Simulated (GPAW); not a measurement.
**Atomisation calculation of AlNH6**

AlNH6, computed with HCTH407/plane waves, RKS, scalar-relativistic datasets (GPAW 26.7.0).

The geometry comes from this level: PBE0-D4/def2-TZVP.

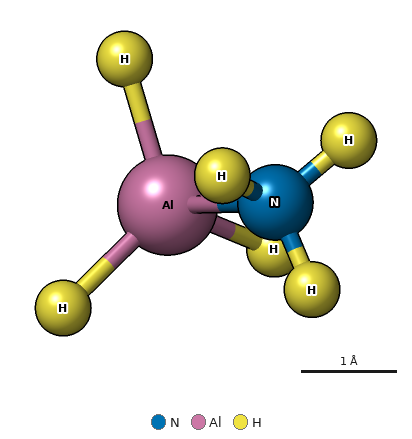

**Figure 1.** The input geometry (ball-and-stick view, seen at a tilt). Sticks mark near contacts.

The input (run.py):
```python
from ase import Atoms
from ase.io.zmatrix import parse_zmatrix
from gpaw import GPAW, PW, setup_paths
from gpaw.atom.configurations import parameters
from gpaw.atom.generator import Generator

atoms = parse_zmatrix("""
N
Al 1 2.060813
H 1 1.014895 2 111.01322
H 1 1.014812 3 107.88481 2 121.84691
H 1 1.01487 4 107.88666 3 -116.30458
H 2 1.603192 1 99.25593 4 -59.9966
H 2 1.603105 6 117.46523 1 105.57433
H 2 1.60321 7 117.46245 6 -148.85086
""")
atoms.set_cell([11.0, 11.0, 11.0])
atoms.center()
atoms.pbc = True

for symbol in ['Al', 'H', 'N']:
    Generator(symbol, xcname='HCTH407', scalarrel=True, nofiles=True, txt=None).run(**parameters[symbol])
setup_paths.insert(0, '.')

calc = GPAW(mode=PW(600), xc='HCTH407', maxiter=100, symmetry='off', txt='AlH6N.txt')
atoms.calc = calc

xcs = ['LDA_X+LDA_C_VWN', 'GGA_X_B88+GGA_C_P86', 'GGA_XC_B97_D', 'PBE', 'GGA_X_SOGGA11+GGA_C_SOGGA11']
e = atoms.get_potential_energy()
e_mol = {'HCTH407': e}
for xc in xcs:
    e_mol[xc] = e + calc.get_xc_difference(xc)

e_atom = {}
for symbol in sorted(set(atoms.symbols)):
    atom = Atoms(symbol, cell=atoms.cell, pbc=atoms.pbc)
    atom.center()
    atom.calc = GPAW(mode=PW(600),
                     xc='HCTH407',
                     maxiter=150,
                     symmetry='off',
                     hund=True,
                     txt=f'{symbol}_atom.txt')
    e = atom.get_potential_energy()
    e_atom[symbol] = {'HCTH407': e}
    for xc in xcs:
        e_atom[symbol][xc] = e + atom.calc.get_xc_difference(xc)

atomisation = {xc: sum(e_atom[x][xc] for x in atoms.symbols) - e_mol[xc] for xc in e_mol}
for xc, de in atomisation.items():
    print(f'{xc:32} {de:9.3f} eV')
```

Command:
```bash
python3 run.py
```

What the program printed:
```
HCTH407                             22.538 eV
LDA_X+LDA_C_VWN                     25.867 eV
GGA_X_B88+GGA_C_P86                 23.959 eV
GGA_XC_B97_D                        23.174 eV
PBE                                 23.188 eV
GGA_X_SOGGA11+GGA_C_SOGGA11         22.993 eV
```

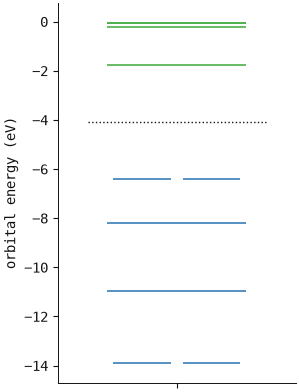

**Figure 2.** Orbital energies near the frontier; the dotted line parts filled from empty levels, and levels within 0.02 eV of each other stand side by side. Highest filled −6.40 eV, lowest empty −1.76 eV, 4.64 eV apart.

Results in brief:

- outcome: converged
- energy relative to the program's reference atoms: −32.6829 eV
- atomisation energy: 22.538 eV
- HOMO: −6.40 eV
- LUMO: −1.76 eV
- dipole moment: 5.41 D
- hardware: 1 thread of AMD EPYC (Zen 3), 189 GiB of memory available, shared host
- wall time: 7.9 min
- peak memory: 1.4 GiB

Notes:

Further notes kept with the run: datasets made with stock radii, not tested.
